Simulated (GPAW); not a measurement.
# Where the electrons go in monolayer HfS₂

Monolayer HfS₂, with a = 3.653 Å in the plane. Plotted is the density by PBE in GPAW (a 600 eV cutoff and 8 × 8 × 1 k-points) minus the superposed densities of free spherical atoms, in a plane that holds the shortest Hf–S distance. The geometry is the one relaxed with PBE. Red marks more electrons than in the free atoms, blue fewer; grey discs hide the 0.65 Å about each nucleus in or near the plane.

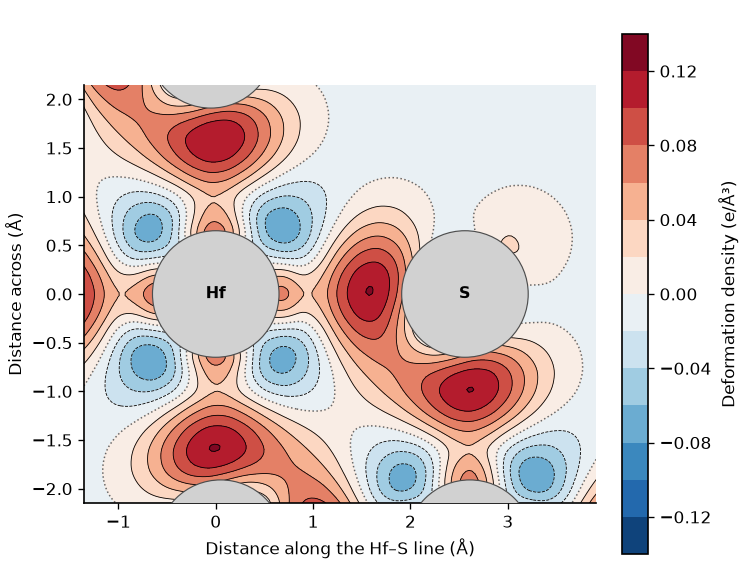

Hf and S are 2.56 Å apart. Along the line between them the deformation density peaks 0.96 Å from S, at 0.128 e/Å³; halfway it is 0.092 e/Å³. Such a ridge between two nuclei is what a covalent bond looks like: electrons are shared there. Counted over the region closer to an atom than to any other, the charges are S −0.24 e and Hf +0.47 e (positive where electrons were lost). Charges counted in this way are much smaller than oxidation numbers. In the whole cell, more than half an ångström from the nuclei, the deformation density runs from −0.124 to 0.130 e/Å³.

Unless a measurement is named, the values are calculated.

Measured cost: 10 s on 4 MPI ranks of Arm Neoverse V1, shared host (GPAW, SCF and density, PBE, HfS2, 3 atoms, k-mesh 8×8×1, cutoff 600 eV).
